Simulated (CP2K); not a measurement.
**PM3 run of LiI (Lithium Iodide)**

What is the energy change on altering one bond length of LiI (Lithium Iodide) at PM3? 

Program for the calculation: CP2K 2026.2.

5 further runs of the same task are left out: 3 that didn't finish, 2 set aside as unsound or not needed.

## Step 1: The structure to begin with

The species is LiI (2 atoms), meant as a singlet with charge 0. SMILES: `[Li][I]`. The bond length is the measured one.

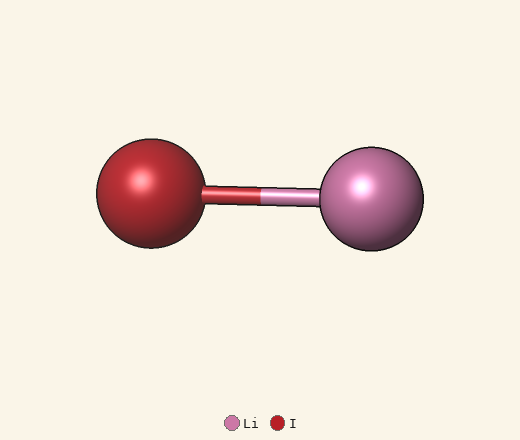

The structure, seen from a chosen angle (lithium pink, iodine red).

## Step 2: A single-point energy at PM3

The input, run.inp:

```
&GLOBAL
    PROJECT run
    RUN_TYPE ENERGY
    PRINT_LEVEL MEDIUM
&END GLOBAL
&FORCE_EVAL
    METHOD Quickstep
    &DFT
        &QS
            METHOD PM3
            EPS_DEFAULT 1.0E-10
            &SE
                &COULOMB
                    CUTOFF [angstrom] 50
                    RC_RANGE [angstrom] 0
                &END COULOMB
                &EXCHANGE
                    CUTOFF [angstrom] 50
                    RC_RANGE [angstrom] 0
                &END EXCHANGE
            &END SE
        &END QS
        &POISSON
            PERIODIC NONE
            POISSON_SOLVER ANALYTIC
        &END POISSON
        &SCF
            SCF_GUESS ATOMIC
            EPS_SCF 1.0E-06
            MAX_SCF 30
            &OT
                MINIMIZER DIIS
                PRECONDITIONER FULL_ALL
            &END OT
            &OUTER_SCF
                EPS_SCF 1.0E-06
                MAX_SCF 8
            &END OUTER_SCF
        &END SCF
        &PRINT
            &MOMENTS
                PERIODIC F
                REFERENCE COM
                MAX_MOMENT 1
            &END MOMENTS
            &MO_CUBES
                NLUMO 5
                NHOMO -1
                WRITE_CUBE F
            &END MO_CUBES
            &HIRSHFELD OFF
            &END HIRSHFELD
        &END PRINT
    &END DFT
    &SUBSYS
        &CELL
            ABC 12 12 14.4
            PERIODIC NONE
        &END CELL
        &COORD
            UNIT bohr
            Li     0.0000000     0.0000000     0.0000000
            I      0.0000000     0.0000000     4.5200813
        &END COORD
        &TOPOLOGY
            &CENTER_COORDINATES
            &END CENTER_COORDINATES
        &END TOPOLOGY
    &END SUBSYS
&END FORCE_EVAL
```

Run with:

```
$ OMP_NUM_THREADS=1 cp2k.psmp -i run.inp -o run.out
```

The program printed:

```text
CP2K| version string:                                       CP2K version 2026.2
[...]
 GLOBAL| Method name                                                        CP2K
[...]
 GLOBAL| Run type                                                         ENERGY
[...]
                             - Atoms:                                          2
[...]
                             - Spherical basis functions:                      8
[...]
 Number of electrons:                                                          8
[...]
     1 OT DIIS     0.15E+00    0.0     0.12384057       -10.7719044544 -1.08E+01
[...]
    18 OT DIIS     0.15E+00    0.0     0.00000092       -10.9205084178 -3.53E-11
  *** SCF run converged in    18 steps ***
  Core-core repulsion energy [eV]:                             33.21424155255975
  Core Hamiltonian energy [eV]:                              -522.92468539778918
  Two-electron integral energy [eV]:                          385.09659475998700
  Electronic energy [eV]:                                    -330.37638801779565
  Total energy [eV]:                                         -297.16214646523588
  Atomic reference energy [eV]:                               296.38822287207591
  Heat of formation [kcal/mol]:                               -17.84710345232412
[...]
 SE_DIPOLE| Moment [Debye]         -0.00000372      -0.00000571       8.40522289
 SE_DIPOLE| Derivative [a.u.]       0.00000000       0.00000000       0.00000000
 *** WARNING in qs_scf_post_se.F:140 :: Printing of MO cube files not ***
 *** implemented for Semi-Empirical method.                           ***
 ENERGY| Total FORCE_EVAL ( QS ) energy [hartree]            -10.920508417789925
[...]
```

Wall time 1.2 s (1 thread of Intel Xeon Platinum 8259CL at 2.50GHz (Skylake/Cascade Lake), shared host); peak memory 0.19 GiB.

## Step 3: The distorted shape, same level

The input, job.inp:

```
&GLOBAL
  PROJECT_NAME job
  RUN_TYPE ENERGY
  PRINT_LEVEL MEDIUM
&END
&FORCE_EVAL
  METHOD QUICKSTEP
  &DFT
    CHARGE 0
    MULTIPLICITY 1
    &QS
      METHOD PM3
      EPS_DEFAULT 1.0E-10
      &SE
        &COULOMB
          CUTOFF [angstrom] 50
          RC_RANGE [angstrom] 0
        &END
        &EXCHANGE
          CUTOFF [angstrom] 50
          RC_RANGE [angstrom] 0
        &END
      &END
    &END
    &POISSON
      PERIODIC NONE
      POISSON_SOLVER ANALYTIC
    &END
    # SCF settings
    &SCF
      SCF_GUESS ATOMIC
      EPS_SCF 1.0E-06
      MAX_SCF 30
      &OT ON
        MINIMIZER DIIS
        PRECONDITIONER FULL_ALL
      &END
      &OUTER_SCF
        EPS_SCF 1.0E-06
        MAX_SCF 8
      &END
    &END
    # extra output
    &PRINT
      &MOMENTS
        PERIODIC F
        REFERENCE COM
        MAX_MOMENT 1
      &END
      &MO_CUBES
        NLUMO 5
        NHOMO -1
        WRITE_CUBE F
      &END
      &HIRSHFELD OFF
      &END
    &END
  &END
  # atoms, cell and kinds
  &SUBSYS
    &CELL
      ABC [angstrom] 12 12 16.3
      PERIODIC NONE
    &END
    &COORD
      UNIT bohr
      Li     0.0000000     0.0000000    -3.6161346
      I      0.0000000     0.0000000     4.5200813
    &END
    &TOPOLOGY
      &CENTER_COORDINATES
      &END
    &END
  &END
&END
```

Run with:

```
$ OMP_NUM_THREADS=1 cp2k.psmp -i job.inp -o job.out
```

The program printed:

```text
CP2K| version string:                                       CP2K version 2026.2
[...]
 GLOBAL| Method name                                                        CP2K
[...]
 GLOBAL| Run type                                                         ENERGY
[...]
                             - Atoms:                                          2
[...]
                             - Spherical basis functions:                      8
[...]
 Number of electrons:                                                          8
[...]
     1 OT DIIS     0.15E+00    0.0     0.10998843       -10.7786333583 -1.08E+01
[...]
    25 OT DIIS     0.15E+00    0.0     0.00000072       -10.8607288040 -3.64E-11
  *** SCF run converged in    25 steps ***
  Core-core repulsion energy [eV]:                             21.08599918245541
  Core Hamiltonian energy [eV]:                              -532.65193487800934
  Two-electron integral energy [eV]:                          432.06095049326689
  Electronic energy [eV]:                                    -316.62145963137590
  Total energy [eV]:                                         -295.53546044892050
  Atomic reference energy [eV]:                               296.38822287207591
  Heat of formation [kcal/mol]:                                19.66517020648871
[...]
 SE_DIPOLE| Moment [Debye]          0.00000488       0.00000296      15.20892740
 SE_DIPOLE| Derivative [a.u.]       0.00000000       0.00000000       0.00000000
 *** WARNING in qs_scf_post_se.F:140 :: Printing of MO cube files not ***
 *** implemented for Semi-Empirical method.                           ***
 ENERGY| Total FORCE_EVAL ( QS ) energy [hartree]            -10.860728804048470
[...]
```

It took 1.2 s on 1 thread of Intel Xeon Platinum 8259CL at 2.50GHz (Skylake/Cascade Lake), shared host; peak memory 0.19 GiB.

## Step 4: Results

At PM3:

```
                                                          quantity           value
                                         first shape: total energy    -10.92051 Eh
                                        first shape: dipole moment          8.41 D
                                    first shape: heat of formation  -17.8 kcal/mol
                                     distorted shape: total energy    -10.86073 Eh
                                    distorted shape: dipole moment         15.21 D
                                distorted shape: heat of formation   19.7 kcal/mol
energy change with the Li1–I2 bond stretched from 2.392 to 4.306 Å        1.627 eV
```

With the Li1–I2 bond stretched from 2.392 to 4.306 Å the energy rises by 1.63 eV (38 kcal/mol). The first shape isn't relaxed at this level, so the change isn't measured from a minimum.
